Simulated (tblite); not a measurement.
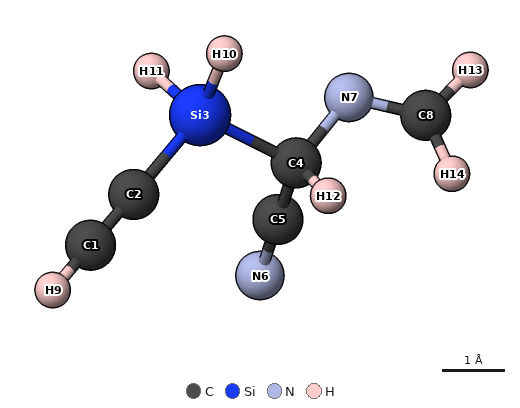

C$_{5}$H$_{6}$N$_{2}$Si (charge −1, multiplicity 2), before the relaxation. The picture is a ball-and-stick view, seen at a tilt.

Level of theory: GFN2-xTB geometry optimisation, gas phase in tblite.

```xyz
14

C     3.5038    0.3458    1.0921
C     2.5352   -0.0695    0.4903
Si    1.0528   -0.7405   -0.4308
C    -0.5646    0.0845    0.1541
C    -0.6114    1.5151   -0.1327
N    -0.6691    2.9483   -0.4346
N    -1.7092   -0.5375   -0.5360
C    -2.8151   -0.4871    0.1159
H     4.3510    0.7206    1.6157
H     0.9744   -2.2087   -0.1969
H     1.2502   -0.5294   -1.8961
H    -0.6317   -0.0872    1.2477
H    -3.7344   -0.9279   -0.3233
H    -2.9326   -0.0270    1.1031
```

Q: Predict the outcome.

A: After 104 geometry steps the energy has fallen by 303.1 kJ/mol. H14 moves most after the best rigid fit: 1.16 Å. Largest moves by element: H 1.16 Å, C 0.56 Å, N 0.48 Å, Si 0.34 Å. Among the contacts that change: C5–N6 1.466 → 1.153 Å, Si3–C4 1.908 → 2.024 Å, C4–N7 1.474 → 1.403 Å, C4–C5 1.460 → 1.415 Å. Bond angles that change, for instance: C1–C2–Si3 179.0° → 161.7°, C2–Si3–C4 111.5° → 128.6°, C4–Si3–H10 109.5° → 97.9°. Among other motions, groups turn about C4–N7 by about 55°.

Step by step:

```
step  E − E(0), kJ/mol
   0              0.00
   1           -230.05
   2           -243.22
   3           -264.61
   4           -270.29
   5           -274.15
   6           -277.09
   7           -279.10
   8           -280.73
   9           -281.16
  10           -281.77
  15           -284.07
  20           -287.14
  25           -288.43
  30           -290.57
  35           -293.23
  40           -295.26
  45           -297.25
  50           -298.93
  55           -300.48
  59           -301.00
  64           -301.39
  69           -301.96
  74           -302.30
  79           -302.57
  84           -302.76
  89           -302.96
  94           -303.02
  99           -303.06
 104           -303.09
```

Final geometry:

```xyz
14

C     3.5113    0.0851    1.0699
C     2.5555   -0.3348    0.4370
Si    0.8735   -0.4960   -0.2707
C    -0.7763    0.6055    0.1299
C    -0.5970    1.9334   -0.3235
N    -0.4297    3.0167   -0.6805
N    -1.8003   -0.0648   -0.5565
C    -2.5452   -0.8989    0.0990
H     4.4435    0.2734    1.5257
H     0.3687   -1.8001    0.2121
H     0.9965   -0.3595   -1.7297
H    -0.8811    0.6190    1.2350
H    -3.2546   -1.4950   -0.4564
H    -2.4656   -1.0842    1.1772
```

After the run, drawn alike:

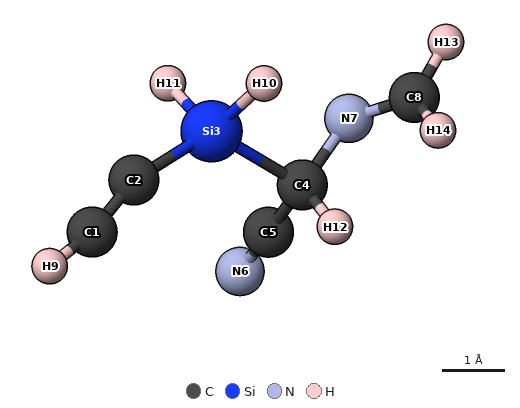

Run time: the GFN2-xTB geometry optimisation behind this (14 atoms in its input) took 0.62 s (wall time) on one thread of Arm Neoverse V2, with a peak memory of 0.18 GiB. The host was shared with other jobs.
